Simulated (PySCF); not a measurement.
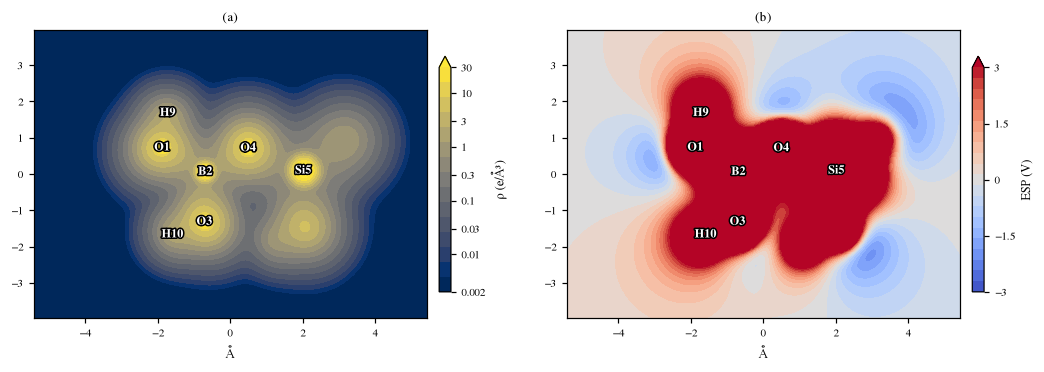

The picture shows: BH5O6Si (SMILES OB(O)O[Si](O)(O)O). (a) total electron density; (b) electrostatic potential on the plane of atoms B2, O3 and H10.

Geometry: PBE0-D3(BJ)/def2-SVP.

These are results of PySCF, PBE0/pcSseg-1, SCF density, gas phase, non-relativistic, not measurements.

Input

```
{"job": {"kind": "nmr", "xc": "PBE0", "basis": "pcSseg-1"}, "charge": 0, "multiplicity": 1}
O     -1.576293    -1.981014    -1.326563
B     -1.024496    -1.092622    -0.456740
O     -1.521213    -1.021283     0.823591
O     -0.003681    -0.274947    -0.825098
Si     0.891125     0.770417     0.109559
O      2.252329    -0.069172     0.481223
O     -0.020064     1.247916     1.391579
O      1.333964     2.113192    -0.728837
H     -1.133082    -1.951084    -2.180512
H     -2.232788    -1.651783     0.972130
H      2.998911     0.463021     0.769854
H     -0.675989     0.578597     1.640339
H      0.721022     2.851496    -0.662923
```

Command:

```sh
OMP_NUM_THREADS=1 python cluster_run.py task.json out
```

Describe what can be read from this map.

Answer. The section cuts through O, B, Si and H sites. B–O (1.36 Å): ρ is about 2.1 e/Å³ halfway. Si–O (1.66 Å): ρ at the midpoint is about 1.1 e/Å³. O–H (0.96 Å): ρ at the midpoint is about 3.7 e/Å³. Outside the dense part of the molecule the potential is most negative (−1.9 V) near O7, which lies off the plane.

Cost: the PBE0/pcSseg-1 NMR shielding run behind this (13 atoms in its input) took 21 s of wall time on one thread of Intel Xeon 6975P-C, with a peak memory of 0.91 GiB. The host was shared with other jobs.
